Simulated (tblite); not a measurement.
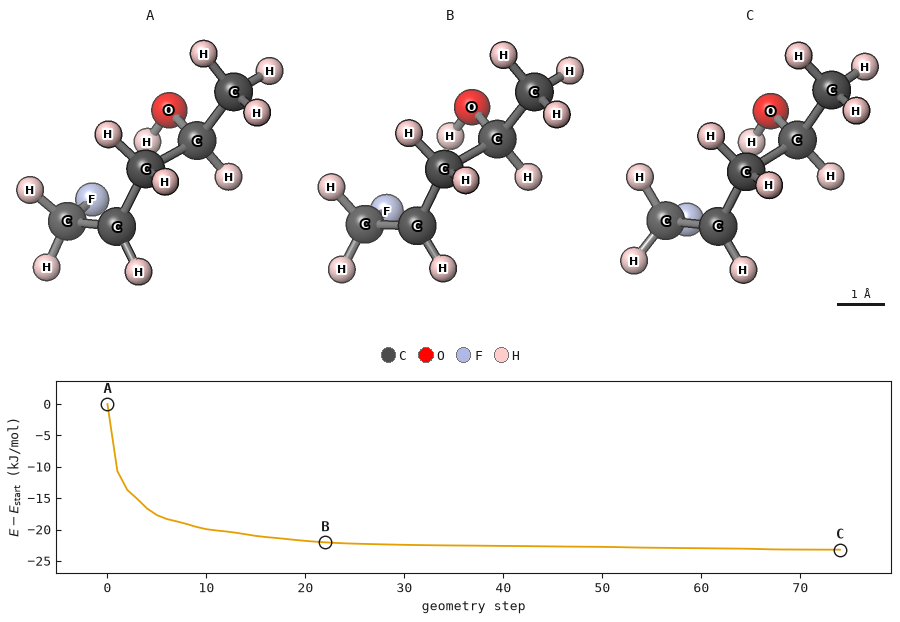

Frames of a relaxation of C5H10FO (multiplicity 2), marked on the history of the run. A ball-and-stick model, seen from a free direction.

Method: GFN2-xTB geometry optimisation, gas phase in tblite. 

Q: Describe the path.

A: Over 74 geometry steps the energy falls by 23.2 kJ/mol. The largest move after the best rigid fit is that of the F atom, 0.47 Å. Largest moves by element: F 0.47 Å, H 0.42 Å, C 0.07 Å, O 0.04 Å. Some distances before and after: C–F 1.361 → 1.415 Å, C–C 1.540 → 1.573 Å, C–C 1.495 → 1.468 Å, C–O 1.426 → 1.400 Å. Among the angles between lasting bonds that change: F–C–H 109.3° → 105.0°, F–C–H 107.9° → 104.3°, C–C–H 106.9° → 110.4°. Groups turn about C–C by about 30°. From step 0 to 22: the F atom moves most (0.29 Å), energy −22.0 kJ/mol. From step 22 to 74: an H atom moves most (0.30 Å), energy −1.17 kJ/mol.

Run time: the GFN2-xTB geometry optimisation behind this (17 atoms in its input) took 0.36 s of wall time on one thread of AMD EPYC 9B14, with a peak memory of 0.18 GiB. The host was shared with other jobs, which can slow a run.
